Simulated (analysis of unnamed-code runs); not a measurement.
# Image-charge correction for H_i in BAs, charge −1

An H interstitial, placed at a bond centre next to As in BAs (F4̄3m), in a supercell of 54 atoms by PBEsol in SIESTA. The plot shows how the electrostatic potential at each atom differs from that in the perfect host once the defect carries the charge −1, beside the potential of a point charge in the host's dielectric, repeated with the cell.

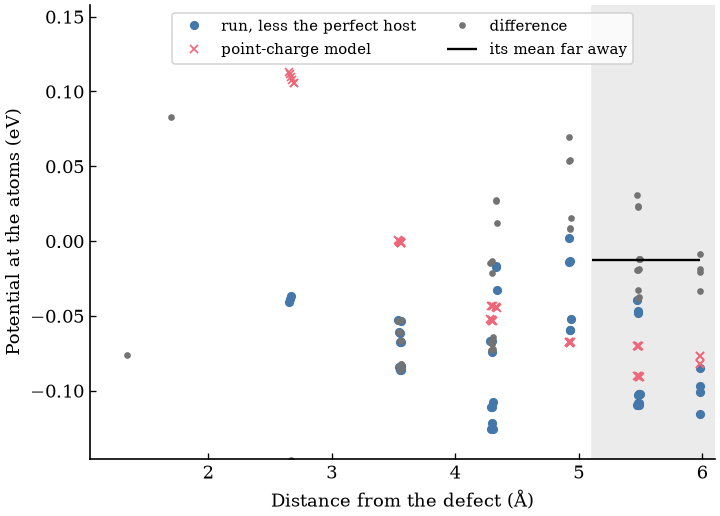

Near the defect the model needn't fit, since the charge is spread out and the atoms there have moved; far away the two should differ by a constant alone. The shaded range begins at 5.1 Å, the radius of the largest sphere that fits into the cell around the defect. Over the 16 atoms there the difference averages −0.013 eV, with a spread of 0.021 eV. The correction to the formation energy is the model's energy plus the charge times that shift: 0.23 + (−1) × (−0.01) = 0.24 eV. The marks of eight atoms near the defect lie partly outside the plot.

Values given without a source come from calculations.

Wall times in the study that this comes from, which may hold more runs than are used here (SIESTA, basis DZP), all on 1 thread of Arm Neoverse V1, shared host:

| run | level | formula | atoms | charge | runs | wall time |
| --- | --- | --- | --- | --- | --- | --- |
| SCF | PBEsol | BAs | 2 | 0 | 1 | 29 s |
| SCF | PBEsol | BAs | 54 | 0 | 2 | 4.2 to 4.9 min each |
| relaxation | PBEsol | B27As27H | 55 | -1 | 1 | 65 min |
| relaxation | PBEsol | B27As27H | 55 | +1 | 1 | 84 min |
| relaxation | PBEsol, spin-polarised | B27As27H | 55 | 0 | 1 | 1.8 h |
